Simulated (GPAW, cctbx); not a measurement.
# Bonding in Li2RuS2 as X-rays see it

Question: by how much does bonding change the X-ray structure factors of Li2RuS2, how firmly does DFT give the change, and what does a routine refinement make of it?

The start was made by putting kin elements into a known structure type; the compound need not exist, or be stable, in this form. All numbers below are calculated.

## 1. Relax the structure

The density hangs on the geometry, so cell and atoms are relaxed first, with the symmetry held. The cutoff is set higher than for the density because stress converges slowly with plane waves.

Settings: GPAW 26.7.0, PBE, 670 eV, 3×3×3 k-points, Fermi–Dirac width 0.05 eV, BFGS to 0.03 eV/Å.

```text
cell
1.0
     0.000000000    0.000000000    5.612000000
     5.769000000    0.000000000    0.000000000
     0.000000000    5.769000000    0.000000000
Ru S Li
2 4 4
Direct
0.750000000 0.500000000 0.500000000
0.250000000 0.500000000 0.500000000
0.500000000 0.269200000 0.730800000
0.000000000 0.730800000 0.730800000
0.000000000 0.269200000 0.269200000
0.500000000 0.730800000 0.269200000
0.250000000 0.500000000 0.000000000
0.250000000 0.000000000 0.500000000
0.750000000 0.500000000 0.000000000
0.750000000 0.000000000 0.500000000
```

```console
$ OMP_NUM_THREADS=1 mpirun -n 4 gpaw python run.py > gpaw.log
```

```text
BFGS:    0      -50.619740        0.553838
BFGS:    1      -50.636695        0.428665
BFGS:    2      -50.660754        0.035437
BFGS:    3      -50.660893        0.016952
cell  5.6075 5.7612 5.7612  90.00 90.00 90.00
volume 186.121 A^3, largest force 0.002 eV/A, largest stress 0.15 GPa
```

After 3 steps the volume has changed by -0.4 % and the energy by -0.041 eV; the largest stress left is 0.15 GPa. It took 35 s on 4 cores of AMD EPYC 9R14 (Zen 4) (shared host), peak memory 1.2 GiB.

Relaxed structure: P4_2/mcm (no. 132), a = 5.7612 Å, b = 5.7612 Å, c = 5.6075 Å, α = 90.00°, β = 90.00°, γ = 90.00°.

```csv
atom,mult.,x,y,z
Ru1,2,1/2,1/2,3/4
S1,4,0.2733,0.7267,1/2
Li1,4,1/2,0,1/4
```

## 2. Density and charge transfer

X-rays see the whole electron density, so the PAW density is rebuilt with its core regions. Subtracting spherical free atoms from the same code cancels the cores and leaves the deformation density Δρ, the part due to bonding.

Settings: PBE, 550 eV, 4×4×4 k-points, Fermi–Dirac width 0.05 eV; primitive cell of 10 atoms.

```console
$ OMP_NUM_THREADS=1 mpirun -n 4 gpaw python run.py > gpaw.log
```

```text
|iter:   1|       0s |  -52.802090 | +0.41 |       |
|iter:   2|       1s |  -52.160733 | -1.19 | -1.05 |
|iter:   3|       2s |  -50.723130 | -0.95 | -1.11 |
...
|iter:   9|       7s |  -50.652413c| -6.27 | -3.94 |
|iter:  10|       8s |  -50.652414c| -7.21 | -4.60c|
|iter:  11|       9s |  -50.652414c| -7.73c| -5.23c|
```

```text
grid (64, 64, 64)  electrons 164.000  moved by bonding 1.998 e
deformation density beyond 0.5 A of the nuclei: max 0.377, min -0.514 e/A^3
atom        x       y       z   Voronoi charge  moment
Ru1    0.7500  0.5000  0.5000      0.155       0.00
Ru2    0.2500  0.5000  0.5000      0.155       0.00
S 3    0.5000  0.2733  0.7267     -0.185       0.00
S 4    0.0000  0.7267  0.7267     -0.185       0.00
S 5    0.0000  0.2733  0.2733     -0.185       0.00
S 6    0.5000  0.7267  0.2733     -0.185       0.00
Li7    0.2500  0.5000  0.0000      0.107       0.00
Li8    0.2500  0.0000  0.5000      0.107       0.00
Li9    0.7500  0.5000  0.0000      0.107       0.00
Li10   0.7500  0.0000  0.5000      0.107       0.00
mean inner potential of superposed free atoms 13.657 V
total magnetic moment 0.000 muB
```

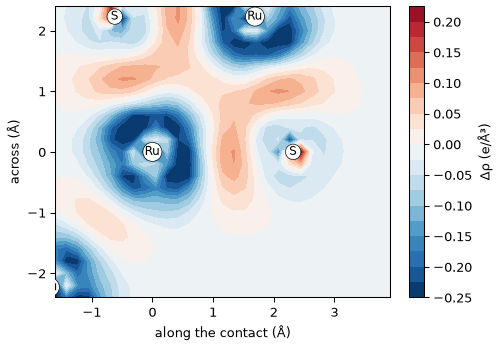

Deformation density in a plane through the shortest contact of the Ru atom at the origin; red gains electrons, blue loses them.

S gains most (-0.18 e) and Ru loses most (+0.15 e); S is the most electronegative element, but the order of the others doesn't follow electronegativity. Such charges fall far short of formal ones, since overlapping free atoms already put density on their neighbours. Along the shortest contact from the Ru atom at the map's origin, Ru–S at 2.32 Å, Δρ is +0.09 e/Å³ at the midpoint and highest, +0.11, 1.27 Å from Ru (points within 0.5 Å of a nucleus left out): a bond charge, the mark of covalency. At the midpoints of other shortest contacts it is +0.04 (S–Li, 2.48 Å), +0.04 (Ru–Ru, 2.80 Å), -0.01 (Li–Li, 2.80 Å) and +0.02 (Ru–Li, 2.88 Å) e/Å³. Point values carry grid noise of about 0.01 e/Å³. The run needed 11 iterations, 19 s.

## 3. Structure factors

The Fourier components of Δρ, added to those of the free atoms, give the static X-ray structure factors; the Mott–Bethe relation turns them into the Fourier components V of the potential that fast electrons feel.

```text
static structure factors of the conventional cell: F in electrons, V (Mott-Bethe) in volts
   h  k  l      d  |F| table  |F| free   |F| DFT   change   |V| free  |V| DFT  change %
   1  0  0  5.7612    91.400    91.401    91.698    0.297     4.842    4.599     -5.0
   1  1  0  4.0738    71.993    71.959    71.488   -0.472     2.207    2.399      8.7
   1  1  1  3.2958    49.049    49.098    49.782    0.684     3.623    3.440     -5.0
   2  0  0  2.8806    35.047    34.859    34.493   -0.367     0.788    0.863      9.5
   0  0  2  2.8037    32.988    32.792    32.443   -0.350     0.621    0.689     10.9
   2  1  0  2.5765    64.557    64.441    64.079   -0.361     2.392    2.451      2.5
   1  0  2  2.5211    63.862    63.746    63.640   -0.106     2.337    2.353      0.7
   2  1  1  2.3412    12.272    12.295    12.446    0.151     0.804    0.784     -2.5
   1  1  2  2.3096    60.610    60.542    60.443   -0.099     1.852    1.865      0.7
   2  2  0  2.0369   108.488   108.472   107.920   -0.552     5.130    5.187      1.1
   2  0  2  2.0092   109.460   109.449   109.105   -0.344     5.153    5.187      0.7
   3  0  0  1.9204    47.119    47.046    46.757   -0.289     1.251    1.277      2.1
   2  2  1  1.9145     3.226     3.232     2.916   -0.317     0.188    0.217     15.2
   2  1  2  1.8971    68.698    68.669    68.337   -0.332     2.505    2.534      1.2
```

The largest X-ray change is +0.68 e on 111, 1.4 % of |F|. For electrons V goes as (Z − F)/g², so a change of F counts against Z − F, which is small at low angle and wherever the atoms' terms cancel: |V| of 221 moves by +15.2 % (0.19 to 0.22 V) against -9.8 % in |F|. The last three rows still change by up to 0.33 e; the table stops while the angles are still low. The tabulated Hartree–Fock atoms differ from the free DFT atoms by up to 0.20 e, so the choice of reference atom matters too.

## 4. The functional ladder

The same geometry is run with other functionals, to see whether the bonding signal is larger than the spread between approximations. Free atoms are LDA for LDA and PBE otherwise. Any other changed setting is in the row's label.

```
   run  ΔF 111 (e)  ΔF 220 (e)  ΔF 110 (e)  q(S) (e)  moved (e)  time
   PBE      +0.684      -0.552      -0.472    -0.185      1.998  19 s
   LDA      +0.616      -0.551      -0.495    -0.162      1.907  18 s
revPBE      +0.718      -0.552      -0.455    -0.197      2.058  19 s
```

At the base's settings ΔF(111) spans +0.616 to +0.718 e, a spread of 15 % of the PBE value; over the three listed reflections the spread is at most 15 %, so sign and size hold across the functionals. Times are from shared hosts.

## 5. Refining ordinary atoms against data with bonding

Routine crystallography fits spherical atoms. To see the bias, intensities are simulated from tabulated atoms plus the DFT change ΔF, so that bonding alone can misfit (8056 reflections of the full sphere, merged to the counts below, to 0.45 Å, 1 % proportional noise plus counting noise, assumed isotropic U as listed, Δρ smeared by the mean U) and refined with cctbx over different ranges.

| range | data | R1 | GooF | U Ru1 (true 0.0061) | U S1 (true 0.0087) | U Li1 (true 0.0123) | largest shift (Å) | Δρ max, min (e/Å³) |
| --- | --- | --- | --- | --- | --- | --- | --- | --- |
| all data | 617 | 0.0044 | 1.23 | 0.0061 | 0.0087 | 0.0123 | 0.0002 | 0.23, -0.36 |
| low resolution, d > 0.84 | 109 | 0.0043 | 1.86 | 0.0059 | 0.0085 | 0.0119 | 0.0008 | 0.12, -0.14 |
| high order, d < 0.75 | 471 | 0.0043 | 1.01 | 0.0061 | 0.0087 | 0.0123 | 0.0000 | 0.20, -0.19 |
| occupancies free, d > 0.7 | 177 | 0.0042 | 1.68 | 0.0060 | 0.0086 | 0.0120 | 0.0004 | 0.14, -0.20 |

With all data GooF is 1.23, diluted by the many high-angle data; the misfit shows at low resolution; the top residual peak lies 0.55 Å from Ru and 2.06 Å from S. No U is off by more than 3 s.u. at low resolution. With Ru1 held at 1 and the scale free, the other occupancies refine to S1 1.000(0.002) and Li1 0.996(0.014), within three s.u. of full.

## 6. Answer

Bonding moves 2.00 e in the primitive cell of Li2RuS2 and changes the structure factors of the conventional cell in the table above by at most 0.68 e (111, 1.4 %), and among reflections above 2 % of the strongest by up to 9.8 % (221). The shortest bond, Ru–S, has Δρ = +0.09 e/Å³ at its midpoint, a covalent bond charge. At the base's settings ΔF(111) spans +0.616 to +0.718 e, a spread of 15 % of the PBE value; over the three listed reflections the spread is at most 15 %, so sign and size hold across the functionals. With all data GooF is 1.23, diluted by the many high-angle data. Limits: static density, frozen cores, no spin–orbit coupling.

[Outputs are excerpts: Python notices, other lines and further rows are left out; steps that failed or that the build refused (PBEsol, TPSS) are not shown.]

[Logs are printed without paths, hosts, clocks, repeated set-up lines and the standing remarks that a program may print on its own settings, such as how far it seeks lower states.]
